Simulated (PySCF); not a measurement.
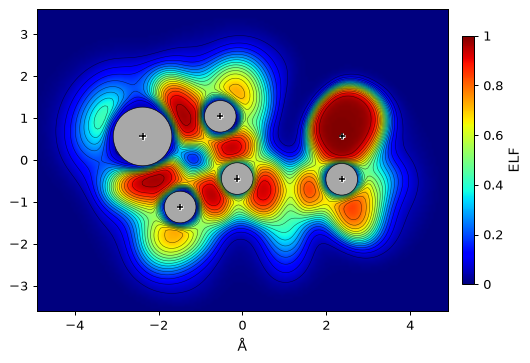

The electron localisation function on a plane through atoms (crosses mark nuclei in the plane; grey discs cover the cores).

Computed with PBE0/pcSseg-1, SCF density, gas phase, non-relativistic (PySCF).

Candidates:
A. C5H10SSi (SMILES CC(=S)C1C[SiH2]C1)
B. C7H12BF
C. C6H9FO2

Q: Which system is this?

A: Candidate A: C5H10SSi on the plane of atoms C5, Si6 and C7, which holds C, Si and H. C–Si (1.91 Å): the ELF peaks at about 0.95 between the atoms: a covalent bond. C–H (1.09 Å): the ELF climbs to about 1 towards the hydrogen, as it does in any bond to H: an ordinary covalent bond to hydrogen.

Cost: 3 timed runs behind this (PBE0/pcSseg-1 NMR shielding; inputs of 17 to 21 atoms) took 69 to 87 s of wall time each, on one thread of Arm Neoverse N1. The hosts were shared with other jobs.
